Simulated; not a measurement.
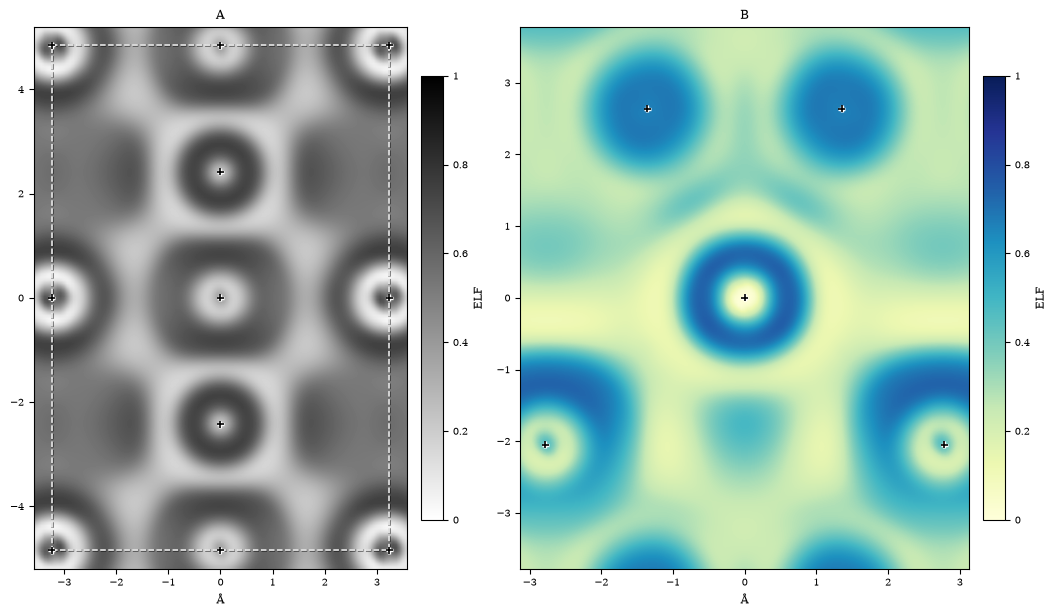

The electron localisation function of 2 systems, each on a plane through atoms (crosses mark nuclei in the plane).

These are results of DFT, PBEsol, plane waves, PAW, not measurements.

System 1: AlMoAs3, the (100) plane of the conventional cell. Space group I4/mcm; a cell that goes back to a database of computed crystals (as listed there, or changed since), not necessarily the ambient phase; started from the SrTiO3-140 prototype, which need not be the ambient phase; computed without spin polarisation.

```xyz
20
Lattice="6.4722 0.0000 0.0000 0.0000 6.4722 0.0000 0.0000 0.0000 9.6896" Properties=species:S:1:pos:R:3 pbc="T T T"
Al    0.0000    3.2361    2.4224
Al    3.2361    0.0000    7.2672
Al    3.2361    0.0000    2.4224
Al    0.0000    3.2361    7.2672
Mo    0.0000    0.0000    0.0000
Mo    3.2361    3.2361    4.8448
Mo    0.0000    0.0000    4.8448
Mo    3.2361    3.2361    0.0000
As    2.3112    5.5473    0.0000
As    5.5473    2.3112    4.8448
As    0.9249    2.3112    0.0000
As    4.1611    5.5473    4.8448
As    2.3112    0.9249    4.8448
As    5.5473    4.1611    0.0000
As    4.1611    0.9249    0.0000
As    0.9249    4.1611    4.8448
As    0.0000    0.0000    7.2672
As    3.2361    3.2361    2.4224
As    0.0000    0.0000    2.4224
As    3.2361    3.2361    7.2672
```

System 2: TaAs3Pt2, the (100) plane of the conventional cell. Space group Imm2; a cell that goes back to a database of computed crystals (as listed there, or changed since), not necessarily the ambient phase; started from the PrCu3Pd2-44 prototype, which need not be the ambient phase.

```cif
data_structure
_symmetry_space_group_name_H-M 'P 1'
_symmetry_Int_Tables_number 1
_cell_length_a 5.3533
_cell_length_b 5.5663
_cell_length_c 6.8529
_cell_angle_alpha 90.000
_cell_angle_beta 90.000
_cell_angle_gamma 90.000
_cell_volume 204.20
loop_
_atom_site_label
_atom_site_type_symbol
_atom_site_fract_x
_atom_site_fract_y
_atom_site_fract_z
_atom_site_occupancy
Ta1 Ta 0.00000 0.00000 0.99763 1
Ta2 Ta 0.50000 0.50000 0.49763 1
As1 As 0.24937 0.50000 0.14441 1
As2 As 0.74937 0.00000 0.64441 1
As3 As 0.25063 0.00000 0.64441 1
As4 As 0.75063 0.50000 0.14441 1
As5 As 0.50000 0.00000 0.19895 1
As6 As 0.00000 0.50000 0.69895 1
Pt1 Pt 0.00000 0.24371 0.38230 1
Pt2 Pt 0.50000 0.74371 0.88230 1
Pt3 Pt 0.00000 0.75629 0.38230 1
Pt4 Pt 0.50000 0.25629 0.88230 1
```

Match each panel to its system.

Answer. Panel A is system 1, AlMoAs3: the plane holds Al, Mo and As. Mo–As (2.42 Å): the ELF is about 0.40 at the midpoint. Panel B is system 2, TaAs3Pt2: the plane holds Ta, As and Pt.

Of two timed runs behind this (PBEsol relaxation; inputs of 6 to 10 atoms), the shorter took 49 s of wall time and the longer 5.2 min, on 2 to 4 threads of Arm Neoverse V1. Launch command of the longer: `dft run input.yaml --threads 2 --pin off --max-ram 2211MiB --backend cpu --events-out ev --progress --plain --runs-dir out`. The hosts were shared, so the times are rough. The program was a development build.
